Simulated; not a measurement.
Geometry relaxation of Al5N5 (part 2 of 2)

Al5N5; RKS B3LYP-D4/def2-SVP. The geometry: GFN1-xTB start.

Geometry of the input (Å):
```
Al 2.8875  0.7302  0.6950
Al -0.4398  0.5357  -1.2944
Al -0.3863  -1.4106  0.3191
Al -0.6815  0.3812  2.4948
Al -2.5521  -1.6282  -3.0813
N  1.2702  0.1251  -0.4395
N  -0.5448  1.1512  0.5586
N  1.2256  0.4424  1.8266
N  -1.4345  -0.9534  -1.7327
N  0.6557  0.6263  0.6539
```

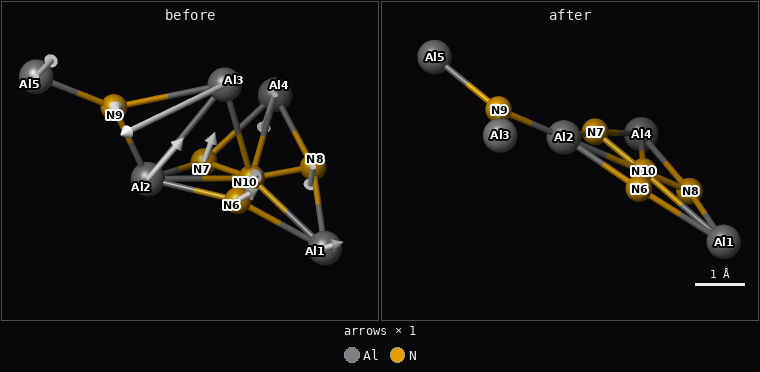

Before (left) and after (right) the relaxation, at one scale (ball-and-stick view, seen at a tilt). The white arrows give the displacements, at true length. After 38 geometry steps the energy has fallen by 68.3 kcal/mol. Largest force component: 2.3 eV/Å at the start, 0.014 eV/Å at the end. The line search rejected the trial steps at points 15, 28, 29 (counted from 0) and went back. The atom that moves furthest after the best rigid fit is Al3 (3.56 Å). Largest moves by element: Al 3.56 Å, N 0.86 Å. Among the contacts that change: Al3–N10 2.312 → 5.098 Å, Al2–Al3 2.529 → 3.122 Å, Al3–N9 2.349 → 1.870 Å, Al1–N10 2.235 → 2.423 Å. Among the angles that change: N9–Al2–N10 120.3° → 180.0°, Al2–N9–Al3 73.1° → 117.2°, Al2–N7–Al4 140.0° → 171.3°. (Atoms are counted from 1 in the order of the input.)

```
Total energy: -40421.91975135 eV, -1485.4781519010 hartree
Atom 0 at     3.071097     0.289344     1.107820 Å, force    -0.001112    -0.002722    -0.001733 eV/Å
Atom 1 at    -0.407687    -0.451763    -0.510768 Å, force     0.001480    -0.002153     0.005022 eV/Å
Atom 2 at    -0.384602    -2.831689    -2.530880 Å, force    -0.000157    -0.000603     0.000482 eV/Å
Atom 3 at    -0.557774     2.499001     2.044725 Å, force    -0.000532     0.000279    -0.000003 eV/Å
Atom 4 at    -3.139130    -1.077267    -1.887451 Å, force     0.003871    -0.002042     0.001955 eV/Å
Atom 5 at     1.299562    -0.211565     0.176046 Å, force     0.002759     0.003912    -0.004217 eV/Å
Atom 6 at    -0.623110     0.962033     0.671831 Å, force     0.001321     0.002498    -0.005948 eV/Å
Atom 7 at     1.356431     1.504505     1.699307 Å, force    -0.001260     0.001738    -0.004716 eV/Å
Atom 8 at    -1.324494    -1.469900    -1.658963 Å, force    -0.004622     0.002989    -0.005273 eV/Å
Atom 9 at     0.709707     0.787300     0.888323 Å, force    -0.001748    -0.003897     0.014432 eV/Å
Dipole moment:    -0.586113    -0.649342    -0.734855 e Å
Checks for a lower state left out: stability, starts, cluster_reference, orbital_swaps, neighbouring_geometries, increment
```

## Trajectory as extended XYZ (Å, eV, eV/Å), 10 of the 39 frames kept, from step=1 to step=39
```
10
Properties=species:S:1:pos:R:3:forces:R:3 step=1 energy=-40418.95856
Al    2.8875    0.7302    0.6950    1.1472  -0.2444   0.2019
Al   -0.4398    0.5357   -1.2944   -1.2662  -0.9913  -1.0106
Al   -0.3863   -1.4106    0.3191   -1.0198  -2.2504  -0.9021
Al   -0.6815    0.3812    2.4948   -0.7934   0.2575   1.4274
Al   -2.5521   -1.6282   -3.0813    0.7667   0.4438   0.9501
N     1.2702    0.1251   -0.4395   -0.7152  -0.0177  -1.1015
N    -0.5448    1.1512    0.5586   -0.8101  -0.4224  -1.1667
N     1.2256    0.4424    1.8266    0.0613   0.4766  -0.7364
N    -1.4345   -0.9534   -1.7327    1.2238   1.4925   0.6237
N     0.6557    0.6263    0.6539    1.4057   1.2557   1.7141
10
Properties=species:S:1:pos:R:3:forces:R:3 step=5 energy=-40420.94654
Al    3.0233    0.4802    0.6903   -0.0850  -0.1337  -0.0985
Al   -0.4997    0.5365   -1.2028    0.2628  -0.3872   0.2548
Al   -0.6171   -1.9392   -0.1499    0.0549  -0.5857   0.1520
Al   -0.6911    0.6142    2.6708   -0.0018   0.1619  -0.0110
Al   -2.4211   -1.5459   -2.9337   -0.0712   0.0167  -0.1468
N     1.2461    0.3470   -0.4871   -0.1045   0.3964   0.2942
N    -0.6711    1.0670    0.5908    0.0653  -0.0151   0.3869
N     1.2563    0.6939    1.7862   -0.1074   0.0263   0.1894
N    -1.2616   -1.0115   -1.6398   -0.2309   0.2142  -0.3717
N     0.6361    0.7578    0.6752    0.2178   0.3061  -0.6493
10
Properties=species:S:1:pos:R:3:forces:R:3 step=9 energy=-40421.49435
Al    3.0324    0.3542    0.6551   -0.1159   0.0198   0.0091
Al   -0.4916    0.2212   -0.9402   -0.0044  -0.1526   0.0453
Al   -0.7993   -2.5983   -0.5108   -0.1247  -0.0287  -0.2185
Al   -0.6093    0.8793    2.7602    0.0654   0.0535   0.0050
Al   -2.4248   -1.3166   -3.1249    0.1158   0.1051   0.1008
N     1.2670    0.5603   -0.4259   -0.0435   0.0089  -0.1000
N    -0.6859    1.0480    0.7172    0.1016  -0.0091  -0.0706
N     1.3297    1.0691    1.8115    0.0232   0.2053  -0.0813
N    -1.2954   -1.1949   -1.6688    0.0057  -0.1218   0.0195
N     0.6771    0.9777    0.7265   -0.0233  -0.0805   0.2907
10
Properties=species:S:1:pos:R:3:forces:R:3 step=14 energy=-40421.82663
Al    3.0679    0.6825    0.6414    0.0330   0.0174  -0.0295
Al   -0.4475   -0.2663   -0.6213   -0.0459  -0.0845  -0.0289
Al   -1.2003   -3.2310   -1.1293   -0.0227   0.0684  -0.0501
Al   -0.4677    1.4075    2.8513   -0.0390   0.0322   0.0046
Al   -2.2609   -0.8095   -3.1448    0.0276   0.0133   0.0482
N     1.2656    0.3744   -0.3013    0.0039   0.0338   0.0967
N    -0.6678    0.7806    0.8981    0.0834   0.0108   0.0365
N     1.3587    1.5305    1.6854   -0.0607  -0.0249  -0.0977
N    -1.3260   -1.4362   -1.6583    0.0062  -0.0441   0.0007
N     0.6780    0.9676    0.7787    0.0142  -0.0223   0.0194
10
Properties=species:S:1:pos:R:3:forces:R:3 step=18 energy=-40421.86437
Al    3.1125    0.8440    0.5720   -0.0329  -0.0070  -0.0152
Al   -0.4137   -0.4162   -0.5342   -0.0104  -0.0170  -0.0162
Al   -1.1643   -3.3157   -1.4159    0.0025   0.0437  -0.0180
Al   -0.5718    1.7589    2.7056    0.0111  -0.0181  -0.0677
Al   -2.3551   -0.6332   -2.9777    0.0134  -0.0158   0.0342
N     1.3080    0.1751   -0.1688    0.0294   0.0013   0.0143
N    -0.6461    0.6808    0.9457   -0.0149   0.0159   0.0308
N     1.3535    1.5325    1.6826    0.0263   0.0217   0.0271
N    -1.3259   -1.4697   -1.6622   -0.0081  -0.0137  -0.0083
N     0.7029    0.8433    0.8528   -0.0163  -0.0111   0.0189
10
Properties=species:S:1:pos:R:3:forces:R:3 step=22 energy=-40421.88580
Al    3.1297    0.7118    0.7040   -0.0038  -0.0107  -0.0002
Al   -0.3961   -0.4625   -0.5113    0.0331   0.0225  -0.0072
Al   -0.8335   -3.2814   -1.7996   -0.0497   0.2387  -0.0211
Al   -0.6299    2.0837    2.4450    0.0279  -0.0234  -0.0380
Al   -2.7175   -0.6221   -2.6048    0.2328  -0.1581   0.1505
N     1.3404   -0.0045   -0.0263   -0.1295   0.0060   0.0095
N    -0.6493    0.7452    0.8795    0.0636  -0.0354  -0.0845
N     1.3542    1.5111    1.6977   -0.0135   0.0122   0.0024
N    -1.3115   -1.4683   -1.6734   -0.1815  -0.0766  -0.0950
N     0.7134    0.7870    0.8891    0.0207   0.0248   0.0837
10
Properties=species:S:1:pos:R:3:forces:R:3 step=26 energy=-40421.91037
Al    3.1159    0.4418    0.9150   -0.0511   0.0028   0.0101
Al   -0.4099   -0.4505   -0.5054   -0.0342  -0.0128  -0.0570
Al   -0.4894   -3.0523   -2.2406   -0.1340   0.2276   0.0691
Al   -0.6074    2.3528    2.2030    0.0309  -0.0253  -0.0233
Al   -3.0279   -0.8543   -2.1818    0.2381  -0.1002   0.0770
N     1.3179   -0.1400    0.1000   -0.0611   0.0042   0.0163
N    -0.6417    0.8927    0.7553    0.0526  -0.0508  -0.0128
N     1.3580    1.4938    1.7134   -0.0137   0.0045  -0.0256
N    -1.3264   -1.4677   -1.6576   -0.0550  -0.0875  -0.0915
N     0.7110    0.7837    0.8987    0.0274   0.0375   0.0377
10
Properties=species:S:1:pos:R:3:forces:R:3 step=31 energy=-40421.91660
Al    3.1039    0.4054    0.9623   -0.0005   0.0005   0.0043
Al   -0.4073   -0.4516   -0.5076   -0.0012  -0.0022  -0.0083
Al   -0.4722   -3.0016   -2.3067    0.0065  -0.0042  -0.0058
Al   -0.5975    2.3829    2.1670    0.0034   0.0032  -0.0014
Al   -3.0470   -0.9025   -2.1114   -0.0048  -0.0026   0.0054
N     1.3146   -0.1536    0.1146    0.0068  -0.0150   0.0173
N    -0.6382    0.9023    0.7390   -0.0098  -0.0055   0.0163
N     1.3565    1.5023    1.7049    0.0057  -0.0039   0.0149
N    -1.3233   -1.4685   -1.6584   -0.0016   0.0092   0.0007
N     0.7103    0.7849    0.8963   -0.0043   0.0205  -0.0433
10
Properties=species:S:1:pos:R:3:forces:R:3 step=35 energy=-40421.91914
Al    3.0815    0.3207    1.0679    0.0003  -0.0003   0.0009
Al   -0.4066   -0.4521   -0.5104    0.0025   0.0029   0.0031
Al   -0.4069   -2.8851   -2.4671    0.0009   0.0017  -0.0011
Al   -0.5711    2.4649    2.0815    0.0006   0.0008  -0.0005
Al   -3.1170   -1.0235   -1.9499    0.0002  -0.0014   0.0018
N     1.3055   -0.1937    0.1572   -0.0015  -0.0028  -0.0012
N    -0.6280    0.9447    0.6910   -0.0008  -0.0007  -0.0028
N     1.3562    1.5054    1.7000   -0.0012  -0.0022  -0.0020
N    -1.3237   -1.4690   -1.6597   -0.0015  -0.0008  -0.0011
N     0.7100    0.7878    0.8895    0.0005   0.0028   0.0030
10
Properties=species:S:1:pos:R:3:forces:R:3 step=39 energy=-40421.91945
Al    3.0711    0.2893    1.1078   -0.0011  -0.0027  -0.0017
Al   -0.4077   -0.4518   -0.5108    0.0015  -0.0022   0.0050
Al   -0.3846   -2.8317   -2.5309   -0.0002  -0.0006   0.0005
Al   -0.5578    2.4990    2.0447   -0.0005   0.0003   0.0000
Al   -3.1391   -1.0773   -1.8875    0.0039  -0.0020   0.0020
N     1.2996   -0.2116    0.1760    0.0028   0.0039  -0.0042
N    -0.6231    0.9620    0.6718    0.0013   0.0025  -0.0059
N     1.3564    1.5045    1.6993   -0.0013   0.0017  -0.0047
N    -1.3245   -1.4699   -1.6590   -0.0046   0.0030  -0.0053
N     0.7097    0.7873    0.8883   -0.0017  -0.0039   0.0144
```

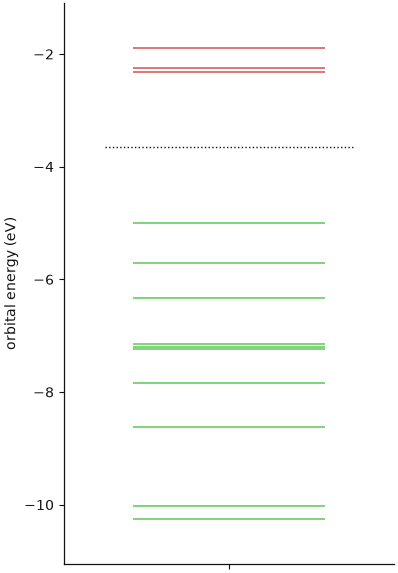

Orbital energies near the frontier; the dotted line parts filled from empty levels, and levels within 0.02 eV of each other stand side by side. Highest filled −4.99 eV, lowest empty −2.32 eV, 2.67 eV apart.

## Results in brief

| quantity | value |
| --- | --- |
| outcome | converged |
| total energy | −40421.9198 eV |
| mean-field energy | −40420.9349 eV |
| dispersion energy | −0.9848 eV |
| HOMO | −4.99 eV |
| LUMO | −2.32 eV |
| largest force (length of the vector) at the end | 0.015 eV/Å |
| dipole moment | 5.49 D |
| hardware | 4 threads of Arm Neoverse V2, 23 GiB of memory available, shared host |
| wall time | 2.3 min (CPU time 8.8 min) |
| peak memory | 0.48 GiB |
